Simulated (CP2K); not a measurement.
# UHF/def2-TZVP run of BCl2 (SMILES Cl[B]Cl)

Aim: the energy change on altering one bond length of BCl2 at UHF/def2-TZVP, from 2 runs. 

The results are computed with CP2K 2026.2.

2 further runs of the same task are left out: 1 that didn't finish, 1 set aside as unsound or not needed.

## Step 1: The molecule

BCl2 has 3 atoms, charge 0, and is taken as a doublet. As SMILES, `Cl[B]Cl`. The coordinates come from a PBE0-D4/def2-TZVP relaxation.

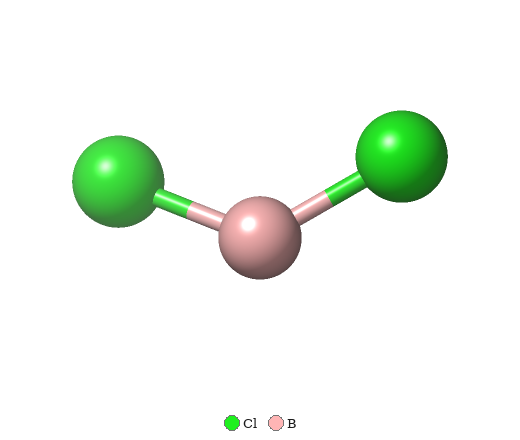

Viewed from a chosen angle; chlorine green, boron pink.

## Step 2: A single-point energy at UHF/def2-TZVP

mol.inp

```
&GLOBAL
  PROJECT mol
  RUN_TYPE ENERGY
  PRINT_LEVEL MEDIUM
&END GLOBAL

&FORCE_EVAL
  METHOD QUICKSTEP
  &DFT
    BASIS_SET_FILE_NAME ./def2_tzvp.basis
    POTENTIAL_FILE_NAME POTENTIAL
    MULTIPLICITY 2
    UKS T
    # Quickstep
    &QS
      METHOD GAPW
      EPS_DEFAULT 1.0E-10
    &END QS
    # plane-wave cutoff in Ry
    &MGRID
      CUTOFF 280
      REL_CUTOFF 50
      NGRIDS 4
    &END MGRID
    # isolated system
    &POISSON
      PERIODIC NONE
      POISSON_SOLVER MULTIPOLE
    &END POISSON
    &SCF
      SCF_GUESS ATOMIC
      EPS_SCF 1.0E-06
      MAX_SCF 40
      &OT
        MINIMIZER CG
        PRECONDITIONER FULL_SINGLE_INVERSE
        LINESEARCH 3PNT
      &END OT
      &OUTER_SCF
        EPS_SCF 1.0E-06
        MAX_SCF 10
      &END OUTER_SCF
    &END SCF
    &XC
      &XC_FUNCTIONAL NONE
      &END XC_FUNCTIONAL
      &HF
        FRACTION 1
        &SCREENING
          EPS_SCHWARZ 1.0E-10
        &END SCREENING
        &MEMORY
          MAX_MEMORY 1050
        &END MEMORY
      &END HF
    &END XC
    # extra output
    &PRINT
      &MOMENTS
        PERIODIC F
        REFERENCE COM
        MAX_MOMENT 1
      &END MOMENTS
      &MO_CUBES
        NLUMO 5
        NHOMO -1
        WRITE_CUBE F
      &END MO_CUBES
      &LOWDIN ON
      &END LOWDIN
      &HIRSHFELD OFF
      &END HIRSHFELD
    &END PRINT
  &END DFT
  # atoms, cell and kinds
  &SUBSYS
    # box in angstrom
    &CELL
      ABC 7.8 10 7.5
      PERIODIC NONE
    &END CELL
    &COORD
      Cl     0.371500    -1.525600     0.030000
      B     -0.463900    -0.050300    -0.256900
      Cl     0.081500     1.511100     0.213700
    &END COORD
    &TOPOLOGY
      &CENTER_COORDINATES
      &END CENTER_COORDINATES
    &END TOPOLOGY
    &KIND Cl
      BASIS_SET def2-TZVP
      POTENTIAL ALL
      LEBEDEV_GRID 194
      RADIAL_GRID 100
    &END KIND
    &KIND B
      BASIS_SET def2-TZVP
      POTENTIAL ALL
      LEBEDEV_GRID 194
      RADIAL_GRID 100
    &END KIND
  &END SUBSYS
&END FORCE_EVAL
```

The run is started by

```sh
OMP_NUM_THREADS=1 cp2k.psmp -i mol.inp -o mol.out
```

Standard output:

```text
CP2K| version string:                                       CP2K version 2026.2
[...]
 GLOBAL| Method name                                                        CP2K
[...]
 GLOBAL| Run type                                                         ENERGY
[...]
 DFT| Spin unrestricted (spin-polarized) Kohn-Sham calculation               UKS
 DFT| Multiplicity                                                             2
[...]
 DFT| Charge                                                                   0
[...]
 QS| Method:                                                                GAPW
[...]
 QS| Density cutoff [a.u.]:                                                140.0
[...]
 QS| Relative density cutoff [a.u.]:                                        25.0
[...]
                             - Atoms:                                          3
[...]
                             - Spherical basis functions:                    105
[...]
 Number of electrons:                                                         20
[...]
     1 OT CG       0.64E-01    5.2     0.50561723      -895.5884801851 -8.96E+02
[...]
     1 OT CG       0.64E-01    1.4     0.00000098      -943.7349536519 -2.07E-11
  *** SCF run converged in     1 steps ***
[...]
  Overlap energy of the core charge distribution:               0.00000273970539
  Self energy of the core charge distribution:               -413.93719060222548
  Core Hamiltonian energy:                                   -537.99096262371677
  Hartree energy:                                              69.90322266757497
  Exchange-correlation energy:                                  0.00000000000000
  Hartree-Fock Exchange energy:                               -59.06269380950581
[...]
                     Mulliken Population Analysis
 #  Atom  Element  Kind  Atomic population (alpha,beta) Net charge  Spin moment
       1     Cl       1         8.576313     8.541981    -0.118294     0.034332
       2     B        2         2.847350     1.916012     0.236638     0.931338
       3     Cl       1         8.576338     8.542007    -0.118345     0.034331
 # Total charge and spin       20.000000    19.000000    -0.000000     1.000000
[...]
  Dipole moment [Debye]
    X= -0.1571760E-01 Y= -0.7781864E-03 Z= -0.1124918E-01  Total=      0.0193441
[...]
 HOMO - LUMO gap [eV] :   14.456912
 ENERGY| Total FORCE_EVAL ( QS ) energy [hartree]           -943.734953651939918
[...]
```

Wall time 7.3 min (1 thread of Arm Neoverse V2, shared host); peak memory 0.48 GiB.

## Step 3: The distorted shape

molecule.inp

```
&FORCE_EVAL
  METHOD QUICKSTEP
  &DFT
    BASIS_SET_FILE_NAME ./def2_tzvp.basis
    POTENTIAL_FILE_NAME POTENTIAL
    CHARGE 0
    MULTIPLICITY 2
    LSD T
    &QS
      METHOD GAPW
      EPS_DEFAULT 1.0E-10
    &END QS
    &MGRID
      CUTOFF 280
      REL_CUTOFF 50
      NGRIDS 4
    &END MGRID
    &POISSON
      PERIODIC NONE
      POISSON_SOLVER MULTIPOLE
    &END POISSON
    &SCF
      SCF_GUESS ATOMIC
      EPS_SCF 1.0E-06
      MAX_SCF 30
      &OT ON
        MINIMIZER DIIS
        PRECONDITIONER FULL_ALL
      &END OT
      &OUTER_SCF
        EPS_SCF 1.0E-06
        MAX_SCF 10
      &END OUTER_SCF
    &END SCF
    &XC
      &XC_FUNCTIONAL NONE
      &END XC_FUNCTIONAL
      &HF
        FRACTION 1
        &SCREENING
          EPS_SCHWARZ 1.0E-10
          SCREEN_ON_INITIAL_P F
        &END SCREENING
        &INTERACTION_POTENTIAL
          POTENTIAL_TYPE COULOMB
        &END INTERACTION_POTENTIAL
        &MEMORY
          MAX_MEMORY 1050
        &END MEMORY
      &END HF
    &END XC
    &PRINT
      &MOMENTS
        PERIODIC F
        REFERENCE COM
        MAX_MOMENT 1
      &END MOMENTS
      &MO_CUBES
        NLUMO 1
        NHOMO -1
        WRITE_CUBE F
      &END MO_CUBES
      &LOWDIN ON
      &END LOWDIN
      &HIRSHFELD OFF
      &END HIRSHFELD
    &END PRINT
  &END DFT
  &SUBSYS
    &CELL
      ABC [angstrom] 7.8 10.8 7.7
      PERIODIC NONE
    &END CELL
    &COORD
      Cl     0.098814    -2.306260    -0.205288
      B     -0.736586    -0.830960    -0.492188
      Cl     0.081500     1.511100     0.213700
    &END COORD
    &TOPOLOGY
      &CENTER_COORDINATES
      &END CENTER_COORDINATES
    &END TOPOLOGY
    &KIND Cl
      BASIS_SET def2-TZVP
      POTENTIAL ALL
      LEBEDEV_GRID 194
      RADIAL_GRID 100
    &END KIND
    &KIND B
      BASIS_SET def2-TZVP
      POTENTIAL ALL
      LEBEDEV_GRID 194
      RADIAL_GRID 100
    &END KIND
  &END SUBSYS
&END FORCE_EVAL

&GLOBAL
  PROJECT_NAME molecule
  RUN_TYPE ENERGY
  PRINT_LEVEL MEDIUM
&END GLOBAL
```

The run is started by

```sh
OMP_NUM_THREADS=1 cp2k.psmp -i molecule.inp > molecule.out 2>&1
```

Standard output:

```text
CP2K| version string:                                       CP2K version 2026.2
[...]
 GLOBAL| Method name                                                        CP2K
[...]
 GLOBAL| Run type                                                         ENERGY
[...]
 DFT| Spin unrestricted (spin-polarized) Kohn-Sham calculation               UKS
 DFT| Multiplicity                                                             2
[...]
 DFT| Charge                                                                   0
[...]
 QS| Method:                                                                GAPW
[...]
 QS| Density cutoff [a.u.]:                                                140.0
[...]
 QS| Relative density cutoff [a.u.]:                                        25.0
[...]
                             - Atoms:                                          3
[...]
                             - Spherical basis functions:                    105
[...]
 Number of electrons:                                                         20
[...]
     1 OT DIIS     0.15E+00    5.0     0.21956126      -896.0341822812 -8.96E+02
[...]
     4 OT DIIS     0.15E+00    0.7     0.00000095      -943.6465061985 -6.62E-08
  *** SCF run converged in     4 steps ***
[...]
  Overlap energy of the core charge distribution:               0.00000137051311
  Self energy of the core charge distribution:               -413.93719060222548
  Core Hamiltonian energy:                                   -538.31222792598567
  Hartree energy:                                              70.24856630711002
  Exchange-correlation energy:                                  0.00000000000000
  Hartree-Fock Exchange energy:                               -58.91607575722473
[...]
                     Mulliken Population Analysis
 #  Atom  Element  Kind  Atomic population (alpha,beta) Net charge  Spin moment
       1     Cl       1         8.529064     8.511344    -0.040408     0.017721
       2     B        2         2.528753     2.213595     0.257653     0.315158
       3     Cl       1         8.942183     8.275062    -0.217245     0.667121
 # Total charge and spin       20.000000    19.000000    -0.000000     1.000000
[...]
  Dipole moment [Debye]
    X= -0.3687332E+00 Y= -0.3062736E+01 Z= -0.5544789E+00  Total=      3.1342882
[...]
 HOMO - LUMO gap [eV] :   11.193253
 ENERGY| Total FORCE_EVAL ( QS ) energy [hartree]           -943.646506198547627
[...]
```

It took 51 s on 1 thread of Arm Neoverse V2, shared host; peak memory 0.51 GiB.

## Step 4: Outcome

At UHF/def2-TZVP:

```
                                                          quantity          value
                                         first shape: total energy  -943.73495 Eh
                                        first shape: dipole moment         0.02 D
                   first shape: HOMO energy (highest over α and β)       -9.78 eV
                    first shape: LUMO energy (lowest over α and β)        1.76 eV
                                                 first shape: ⟨S²⟩          0.756
                                     distorted shape: total energy  -943.64651 Eh
                                    distorted shape: dipole moment         3.13 D
               distorted shape: HOMO energy (highest over α and β)      -11.37 eV
                distorted shape: LUMO energy (lowest over α and β)       -0.18 eV
                                             distorted shape: ⟨S²⟩          0.950
energy change with the B2–Cl3 bond stretched from 1.720 to 2.579 Å       2.407 eV
```

With the B2–Cl3 bond stretched from 1.720 to 2.579 Å the energy rises by 2.41 eV (232 kJ/mol). The first shape isn't relaxed at this level, so the change isn't measured from a minimum. ⟨S²⟩ (distorted shape) is 0.95 where a pure doublet has 0.75: the reference is spin-contaminated.
